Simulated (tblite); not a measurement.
## Geometry relaxation, with input and output: C4H9BGeO2 (part 3 of 4)

Continued. System: C4H9BGeO2. Method: GFN2-xTB geometry optimisation, gas phase (tblite 0.8.0). It belongs to a series of runs on one base structure; here: GeH2 inserted into a C-O bond.

Geometry of the input (Å):
```
C  2.8088  0.0791  -0.6181
C  1.8602  -0.4916  0.1509
C  0.4942  0.0258  0.0294
C  -0.5636  -0.8462  0.6849
Ge -2.1136  0.3098  0.9053
O  -2.0163  1.4957  -0.4456
B  -1.1850  0.8655  -1.4775
O  0.1820  0.3942  -1.2549
H  2.5238  0.8888  -1.2975
H  3.8283  -0.2783  -0.5438
H  2.1085  -1.3055  0.8470
H  0.4851  0.9823  0.6288
H  -0.8813  -1.6163  -0.0522
H  -0.2271  -1.3230  1.6150
H  -2.0283  1.1081  2.2370
H  -3.4604  -0.4350  0.7874
H  -1.8222  0.1589  -2.2059
```

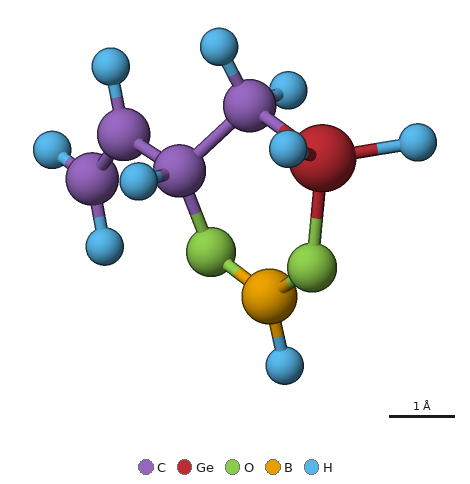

The geometry at step 86 of the log (ball-and-stick view, seen at a tilt).

### Trajectory as extended XYZ, continued
```
17
Properties=species:S:1:pos:R:3:forces:R:3 step=66 energy=-667.25452
C     2.7721   -0.0994   -0.7766   -0.0080   0.0150  -0.0140
C     1.8615   -0.4694    0.1021   -0.0170  -0.0040   0.0280
C     0.4827    0.1434    0.1809   -0.0290   0.0130  -0.0190
C    -0.4955   -0.7992    0.8969   -0.0180  -0.0160   0.0030
Ge   -2.2551    0.1154    0.9689   -0.0690  -0.0650  -0.0630
O    -2.2380    0.9006   -0.6037   -0.0030   0.0300  -0.0140
B    -1.1797    0.8777   -1.4463    0.0260  -0.0150   0.0250
O     0.0677    0.4984   -1.1266    0.0130   0.0110   0.0010
H     2.5582    0.6734   -1.4937    0.0010   0.0050  -0.0470
H     3.7468   -0.5531   -0.8193    0.0030  -0.0150   0.0150
H     2.0605   -1.2475    0.8256    0.0240  -0.0030   0.0270
H     0.5545    1.0792    0.7686   -0.0060  -0.0160   0.0150
H    -0.6122   -1.7122    0.3085    0.0350  -0.0190  -0.0010
H    -0.0942   -1.0687    1.8718    0.0190   0.0130   0.0070
H    -2.4238    1.2358    1.9647    0.0180   0.0110   0.0460
H    -3.4782   -0.7730    0.9280    0.0280   0.0460   0.0080
H    -1.3344    1.2104   -2.5597   -0.0170   0.0090  -0.0170
17
Properties=species:S:1:pos:R:3:forces:R:3 step=69 energy=-667.25607
C     2.7685   -0.1119   -0.7845   -0.0070   0.0160   0.0160
C     1.8612   -0.4692    0.1038    0.0130   0.0230   0.0100
C     0.4822    0.1451    0.1774    0.0080  -0.0130   0.0270
C    -0.4943   -0.7979    0.8984   -0.0050   0.0040  -0.0100
Ge   -2.2593    0.1082    0.9643    0.0150   0.0420   0.0040
O    -2.2325    0.9100   -0.5988   -0.0110   0.0120  -0.0080
B    -1.1758    0.8883   -1.4432   -0.0140   0.0130  -0.0190
O     0.0716    0.5049   -1.1295   -0.0200  -0.0140   0.0220
H     2.5496    0.6500   -1.5130    0.0180  -0.0320  -0.0330
H     3.7462   -0.5626   -0.8159   -0.0290   0.0050  -0.0080
H     2.0684   -1.2312    0.8431   -0.0010   0.0140   0.0060
H     0.5541    1.0794    0.7673   -0.0040  -0.0110   0.0160
H    -0.6044   -1.7169    0.3175    0.0330  -0.0100   0.0110
H    -0.0906   -1.0544    1.8768    0.0030   0.0070  -0.0250
H    -2.4419    1.2273    1.9678    0.0240  -0.0590  -0.0020
H    -3.4685   -0.7890    0.9112   -0.0450   0.0090  -0.0010
H    -1.3416    1.2320   -2.5527    0.0210  -0.0050  -0.0050
17
Properties=species:S:1:pos:R:3:forces:R:3 step=72 energy=-667.25850
C     2.7606   -0.1284   -0.7978   -0.0270  -0.0410   0.0220
C     1.8635   -0.4615    0.1116    0.0250   0.0340  -0.0600
C     0.4843    0.1530    0.1844    0.0050   0.0130   0.0070
C    -0.4922   -0.7922    0.9006    0.0260  -0.0080   0.0060
Ge   -2.2680    0.0998    0.9530    0.0800   0.0090   0.0200
O    -2.2318    0.9205   -0.5986   -0.0150   0.0050   0.0000
B    -1.1705    0.9064   -1.4387   -0.0310   0.0160   0.0020
O     0.0757    0.5237   -1.1199   -0.0170  -0.0120  -0.0220
H     2.5422    0.6073   -1.5542   -0.0120  -0.0430   0.0300
H     3.7336   -0.5886   -0.8256    0.0030   0.0120  -0.0060
H     2.0811   -1.2060    0.8678   -0.0160   0.0650  -0.0230
H     0.5573    1.0813    0.7818   -0.0100   0.0220   0.0210
H    -0.5767   -1.7226    0.3334   -0.0160   0.0140  -0.0030
H    -0.0861   -1.0290    1.8824   -0.0290  -0.0110   0.0220
H    -2.4736    1.1997    1.9733    0.0330  -0.0520  -0.0120
H    -3.4645   -0.8101    0.8822   -0.0650  -0.0070  -0.0120
H    -1.3420    1.2588   -2.5454    0.0640  -0.0160   0.0090
17
Properties=species:S:1:pos:R:3:forces:R:3 step=75 energy=-667.26135
C     2.7543   -0.1497   -0.8126   -0.0030  -0.0320  -0.0150
C     1.8668   -0.4469    0.1167   -0.0080   0.0030  -0.0290
C     0.4866    0.1626    0.1890   -0.0140   0.0380  -0.0390
C    -0.4839   -0.7897    0.9036    0.0110   0.0030   0.0170
Ge   -2.2659    0.0899    0.9478   -0.0850  -0.1060  -0.0370
O    -2.2291    0.9340   -0.5914   -0.0080   0.0200   0.0150
B    -1.1698    0.9254   -1.4328    0.0140  -0.0150   0.0340
O     0.0756    0.5346   -1.1151   -0.0010   0.0110  -0.0020
H     2.5350    0.5563   -1.5943   -0.0450   0.0020  -0.0010
H     3.7238   -0.6147   -0.8334    0.0500  -0.0060   0.0040
H     2.0952   -1.1648    0.8939   -0.0170   0.0440   0.0120
H     0.5550    1.0880    0.7927   -0.0130   0.0170  -0.0090
H    -0.5537   -1.7274    0.3475   -0.0250   0.0200  -0.0230
H    -0.0825   -1.0111    1.8902   -0.0170  -0.0240   0.0490
H    -2.5057    1.1636    1.9832    0.0530   0.0000   0.0170
H    -3.4692   -0.8227    0.8421    0.0460   0.0380   0.0070
H    -1.3396    1.2847   -2.5370    0.0630  -0.0130   0.0020
17
Properties=species:S:1:pos:R:3:forces:R:3 step=77 energy=-667.26563
C     2.7448   -0.1877   -0.8359    0.0050  -0.0060  -0.0050
C     1.8683   -0.4254    0.1204    0.0410  -0.0100   0.0000
C     0.4855    0.1761    0.1869    0.0320  -0.0130   0.0180
C    -0.4729   -0.7865    0.9091   -0.0310   0.0020  -0.0170
Ge   -2.2686    0.0661    0.9357   -0.1270  -0.0300  -0.0150
O    -2.2226    0.9713   -0.5711    0.0220  -0.0290   0.0210
B    -1.1700    0.9548   -1.4201    0.0390  -0.0040   0.0090
O     0.0725    0.5436   -1.1158   -0.0030   0.0230   0.0760
H     2.5135    0.4674   -1.6566   -0.0390   0.0050  -0.0310
H     3.7200   -0.6447   -0.8322   -0.0090   0.0060  -0.0070
H     2.1150   -1.0873    0.9393   -0.0160   0.0120   0.0480
H     0.5485    1.0975    0.7991   -0.0220   0.0220  -0.0620
H    -0.5242   -1.7327    0.3656   -0.0070   0.0220  -0.0140
H    -0.0793   -0.9857    1.9053   -0.0180  -0.0180  -0.0170
H    -2.5395    1.1040    2.0013    0.0540  -0.0040   0.0090
H    -3.4686   -0.8446    0.7800    0.0690   0.0230   0.0080
H    -1.3295    1.3258   -2.5207    0.0110  -0.0010  -0.0220
17
Properties=species:S:1:pos:R:3:forces:R:3 step=80 energy=-667.26809
C     2.7380   -0.2116   -0.8514   -0.0360  -0.0220   0.0480
C     1.8716   -0.4134    0.1235    0.0370   0.0180  -0.0130
C     0.4871    0.1851    0.1899    0.0240  -0.0120   0.0340
C    -0.4707   -0.7813    0.9107   -0.0160  -0.0010  -0.0130
Ge   -2.2783    0.0526    0.9254    0.0430   0.0330   0.0220
O    -2.2171    0.9953   -0.5563    0.0050  -0.0440  -0.0160
B    -1.1673    0.9727   -1.4100    0.0190   0.0180   0.0050
O     0.0724    0.5565   -1.1087    0.0290  -0.0010   0.0170
H     2.4952    0.4079   -1.6966   -0.0300  -0.0050  -0.0160
H     3.7157   -0.6644   -0.8345   -0.0330   0.0170  -0.0230
H     2.1271   -1.0381    0.9681    0.0120  -0.0010   0.0500
H     0.5466    1.1054    0.8024   -0.0090   0.0280  -0.0290
H    -0.5034   -1.7318    0.3735   -0.0220   0.0160  -0.0140
H    -0.0824   -0.9691    1.9120   -0.0280  -0.0200  -0.0330
H    -2.5585    1.0638    2.0128    0.0330   0.0010   0.0090
H    -3.4612   -0.8620    0.7402   -0.0150  -0.0340  -0.0090
H    -1.3217    1.3445   -2.5109   -0.0160   0.0100  -0.0200
17
Properties=species:S:1:pos:R:3:forces:R:3 step=83 energy=-667.27049
C     2.7280   -0.2349   -0.8637   -0.0360  -0.0030   0.0490
C     1.8783   -0.4016    0.1319   -0.0280   0.0200   0.0230
C     0.4926    0.1938    0.1964   -0.0340   0.0390  -0.0280
C    -0.4686   -0.7762    0.9088    0.0110   0.0060   0.0050
Ge   -2.2799    0.0440    0.9202    0.0080  -0.0270  -0.0190
O    -2.2110    1.0072   -0.5451    0.0160   0.0000  -0.0510
B    -1.1604    0.9918   -1.3993    0.0020  -0.0270  -0.0210
O     0.0788    0.5716   -1.1009    0.0080  -0.0180  -0.0400
H     2.4721    0.3531   -1.7280   -0.0340  -0.0190   0.0080
H     3.7072   -0.6822   -0.8426   -0.0010  -0.0020  -0.0290
H     2.1416   -0.9933    0.9985    0.0350   0.0120   0.0160
H     0.5441    1.1192    0.8010    0.0160  -0.0120   0.0520
H    -0.4929   -1.7294    0.3763   -0.0070   0.0220  -0.0290
H    -0.0913   -0.9585    1.9138    0.0140  -0.0410   0.0060
H    -2.5733    1.0294    2.0242    0.0140   0.0290   0.0250
H    -3.4527   -0.8810    0.7013    0.0150  -0.0010   0.0140
H    -1.3196    1.3592   -2.5025    0.0000   0.0210   0.0180
17
Properties=species:S:1:pos:R:3:forces:R:3 step=86 energy=-667.27383
C     2.7082   -0.2603   -0.8698    0.0530   0.0450  -0.0240
C     1.8800   -0.3805    0.1489   -0.0270  -0.0040   0.0210
C     0.4908    0.2063    0.2027    0.0110  -0.0160  -0.0040
C    -0.4665   -0.7774    0.9051    0.0090  -0.0010  -0.0200
Ge   -2.2800    0.0292    0.9074   -0.0120   0.0080   0.0040
O    -2.2068    1.0113   -0.5467    0.0220   0.0080  -0.0120
B    -1.1514    1.0073   -1.3946   -0.0350  -0.0360  -0.0970
O     0.0866    0.5827   -1.0983   -0.0190  -0.0030   0.0350
H     2.4345    0.2871   -1.7548   -0.0640  -0.0120  -0.0020
H     3.6951   -0.6913   -0.8536   -0.0190  -0.0310   0.0160
H     2.1633   -0.9296    1.0365    0.0160   0.0170   0.0350
H     0.5332    1.1302    0.8101   -0.0050  -0.0190   0.0510
H    -0.4749   -1.7283    0.3698    0.0070   0.0040  -0.0460
H    -0.1028   -0.9620    1.9151    0.0440  -0.0210  -0.0170
H    -2.5462    0.9912    2.0417   -0.0300   0.0280  -0.0170
H    -3.4586   -0.8843    0.6675    0.0320   0.0140   0.0350
H    -1.3116    1.3804   -2.4972    0.0150   0.0180   0.0440
17
Properties=species:S:1:pos:R:3:forces:R:3 step=89 energy=-667.27699
C     2.6910   -0.2782   -0.8739   -0.0930  -0.0200   0.0450
C     1.8805   -0.3695    0.1658    0.1620   0.0140  -0.1160
C     0.4921    0.2206    0.2149    0.0360  -0.0430   0.0320
C    -0.4632   -0.7716    0.9071    0.0080  -0.0220  -0.0150
Ge   -2.2836    0.0201    0.8985    0.0450   0.0430   0.0180
O    -2.2088    0.9937   -0.5646   -0.0400  -0.0080   0.0400
B    -1.1445    1.0126   -1.4003    0.0110   0.0030   0.0720
O     0.0940    0.6004   -1.0871    0.0090   0.0120   0.0210
H     2.3883    0.2325   -1.7724   -0.0400  -0.0020   0.0320
H     3.6758   -0.7137   -0.8762   -0.0150  -0.0140   0.0580
H     2.1859   -0.8875    1.0679   -0.0460   0.0700  -0.0360
H     0.5358    1.1417    0.8283   -0.0350  -0.0400   0.0150
H    -0.4600   -1.7165    0.3608   -0.0060  -0.0030  -0.0430
H    -0.1006   -0.9680    1.9163    0.0240   0.0070  -0.0370
H    -2.5500    0.9826    2.0395   -0.0440  -0.0100  -0.0890
H    -3.4460   -0.9109    0.6529    0.0090   0.0270   0.0440
H    -1.2936    1.4234   -2.4874    0.0150  -0.0130  -0.0400
17
Properties=species:S:1:pos:R:3:forces:R:3 step=91 energy=-667.27946
C     2.6946   -0.2736   -0.8744   -0.0530  -0.0450   0.0170
C     1.8835   -0.3720    0.1616    0.0180   0.0340  -0.0130
C     0.4947    0.2174    0.2153    0.0000   0.0080  -0.0100
C    -0.4627   -0.7731    0.9055    0.0180  -0.0100  -0.0090
Ge   -2.2803    0.0239    0.9011    0.0170  -0.0070  -0.0060
O    -2.2118    0.9897   -0.5649   -0.0130   0.0050  -0.0010
B    -1.1460    1.0095   -1.3995    0.0230   0.0180   0.0630
O     0.0938    0.6029   -1.0845    0.0120  -0.0070  -0.0060
H     2.3877    0.2437   -1.7664   -0.0050   0.0050  -0.0140
H     3.6761   -0.7160   -0.8731   -0.0010   0.0110   0.0150
H     2.1820   -0.8941    1.0616   -0.0060   0.0330   0.0030
H     0.5354    1.1384    0.8290   -0.0080  -0.0470   0.0310
H    -0.4656   -1.7178    0.3582    0.0020   0.0080  -0.0280
H    -0.0981   -0.9671    1.9137    0.0240  -0.0240  -0.0190
H    -2.5582    0.9891    2.0308   -0.0290   0.0270  -0.0370
H    -3.4421   -0.9084    0.6643   -0.0010   0.0090   0.0350
H    -1.2902    1.4194   -2.4883    0.0010  -0.0170  -0.0220
17
Properties=species:S:1:pos:R:3:forces:R:3 step=94 energy=-667.28501
C     2.6583   -0.3140   -0.8910   -0.0710  -0.0440   0.0890
C     1.8973   -0.3346    0.1873   -0.0270   0.0100  -0.0310
C     0.5041    0.2420    0.2403   -0.0270   0.0300  -0.0130
C    -0.4518   -0.7724    0.8946    0.0090  -0.0050  -0.0300
Ge   -2.2745    0.0099    0.8867   -0.0350  -0.0470  -0.0080
O    -2.2133    0.9731   -0.5812    0.0120   0.0120   0.0210
B    -1.1295    1.0222   -1.3904    0.0330   0.0720   0.0210
O     0.1133    0.6433   -1.0565   -0.0070   0.0180  -0.0020
H     2.2954    0.1475   -1.7948    0.0870  -0.0620   0.0090
H     3.6389   -0.7599   -0.9011   -0.0200   0.0640  -0.0290
H     2.2236   -0.7859    1.1157    0.0270   0.0200  -0.0310
H     0.5240    1.1469    0.8763    0.0110   0.0020   0.0140
H    -0.4435   -1.6957    0.3131    0.0120  -0.0390   0.0090
H    -0.0973   -0.9895    1.9007    0.0310  -0.0630  -0.0120
H    -2.5626    0.9586    2.0259   -0.0270   0.0620  -0.0290
H    -3.4341   -0.9233    0.6422    0.0100  -0.0030   0.0400
H    -1.2553    1.4436   -2.4778   -0.0180  -0.0270  -0.0180
17
Properties=species:S:1:pos:R:3:forces:R:3 step=97 energy=-667.28980
C     2.6256   -0.3468   -0.8933    0.1160   0.0670  -0.1170
C     1.8993   -0.3115    0.2041   -0.0290  -0.0510   0.0760
C     0.5068    0.2604    0.2564    0.0030  -0.0360   0.0460
C    -0.4431   -0.7741    0.8835   -0.0350  -0.0550   0.0200
Ge   -2.2741   -0.0014    0.8811    0.0260   0.0370   0.0310
O    -2.2107    0.9652   -0.5856    0.0170   0.0060   0.0390
B    -1.1170    1.0388   -1.3789   -0.0630   0.0220  -0.0950
O     0.1257    0.6721   -1.0373    0.0000   0.0870   0.0230
H     2.2485    0.0861   -1.8052    0.0290  -0.0830  -0.0010
H     3.6120   -0.7758   -0.9175    0.0150  -0.0050   0.0140
H     2.2554   -0.7217    1.1407   -0.0190   0.0230  -0.0160
H     0.5230    1.1467    0.9148   -0.0270   0.0830  -0.0130
H    -0.4248   -1.6803    0.2743   -0.0210  -0.0270   0.0230
H    -0.0850   -1.0207    1.8828   -0.0070  -0.0340  -0.0430
H    -2.5746    0.9674    2.0064   -0.0020  -0.0120  -0.0460
H    -3.4291   -0.9371    0.6377   -0.0120  -0.0210   0.0260
H    -1.2447    1.4446   -2.4741    0.0090  -0.0020   0.0320
17
Properties=species:S:1:pos:R:3:forces:R:3 step=100 energy=-667.29398
C     2.6166   -0.3683   -0.9000   -0.0130   0.0290   0.0840
C     1.9006   -0.3022    0.2070    0.0530   0.0120  -0.0900
C     0.5067    0.2676    0.2629    0.0090   0.0280  -0.0170
C    -0.4397   -0.7781    0.8830    0.0130   0.0330  -0.0130
Ge   -2.2707   -0.0087    0.8800   -0.0060   0.0020  -0.0090
O    -2.2090    0.9680   -0.5784    0.0160   0.0100  -0.0460
B    -1.1171    1.0585   -1.3737    0.0100  -0.0200   0.0370
O     0.1275    0.6986   -1.0268   -0.0100   0.0020  -0.0010
H     2.2270    0.0211   -1.8249   -0.0010  -0.0400  -0.0020
H     3.6057   -0.7899   -0.9210    0.0310  -0.0210   0.0300
H     2.2683   -0.6728    1.1552    0.0110   0.0060  -0.0310
H     0.5206    1.1567    0.9212   -0.0220  -0.0250   0.0170
H    -0.4173   -1.6849    0.2737   -0.0280   0.0200   0.0030
H    -0.0767   -1.0280    1.8783   -0.0070  -0.0280   0.0090
H    -2.6094    0.9614    1.9861    0.0220   0.0060   0.0220
H    -3.4083   -0.9627    0.6312   -0.0360  -0.0300   0.0060
H    -1.2317    1.4757   -2.4636   -0.0420   0.0160   0.0010
17
Properties=species:S:1:pos:R:3:forces:R:3 step=102 energy=-667.29627
C     2.6054   -0.3777   -0.8946    0.0500  -0.0080  -0.0150
C     1.9032   -0.2798    0.2169    0.0320   0.0250   0.0500
C     0.5019    0.2707    0.2648    0.0330  -0.0050   0.0140
C    -0.4382   -0.7903    0.8713    0.0140   0.0100  -0.0270
Ge   -2.2644   -0.0118    0.8785   -0.0210  -0.0040  -0.0230
O    -2.1971    0.9801   -0.5721   -0.0590  -0.0170   0.0090
B    -1.1115    1.0624   -1.3739   -0.0020  -0.0020   0.0060
O     0.1310    0.6983   -1.0277    0.0090  -0.0070   0.0050
H     2.1959   -0.0372   -1.8314    0.0240  -0.0420   0.0340
H     3.6012   -0.7846   -0.9092    0.0220  -0.0090   0.0150
H     2.2920   -0.6016    1.1766   -0.0240   0.0130  -0.0810
H     0.4952    1.1564    0.9274   -0.0080  -0.0180   0.0130
H    -0.4193   -1.6827    0.2416   -0.0150   0.0070  -0.0030
H    -0.0738   -1.0669    1.8607   -0.0160   0.0220  -0.0440
H    -2.5775    0.9483    1.9985    0.0010   0.0320   0.0360
H    -3.4199   -0.9468    0.6280   -0.0070  -0.0140   0.0050
H    -1.2310    1.4753   -2.4652   -0.0320   0.0160   0.0070
```

The GFN2-xTB geometry optimisation behind this (17 atoms in its input) took 0.95 s of wall time on one thread of Arm Neoverse V1, with a peak memory of 0.16 GiB. The host was shared with other jobs, which can slow a run.
